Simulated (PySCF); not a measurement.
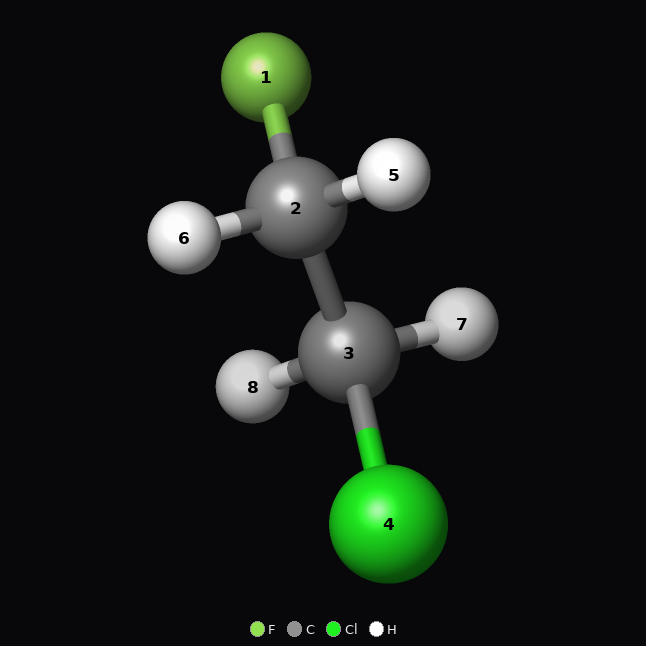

The atoms are numbered. Computed geometry: PBE0-D3(BJ)/def2-SVP optimisation. No frequency run is at hand to confirm it as a minimum.

**Describe the coordination of atom 3.**

C3 has 4 neighbours (C2 at 1.51, Cl4 at 1.78, H7 at 1.10, H8 at 1.10 Å); the arrangement is tetrahedral.

**How are the neighbours of atom 2 arranged?**

C2 has 4 neighbours (F1 at 1.37, C3 at 1.51, H5 at 1.10, H6 at 1.10 Å); the arrangement is tetrahedral.

**What is the dihedral angle F1–C2–C3–Cl4?**

180° in size, that is anti.

Run time: the PBE0-D3(BJ)/def2-SVP geometry optimisation behind this (8 atoms in its input) took 6.4 s of wall time on one thread (processor not recorded).
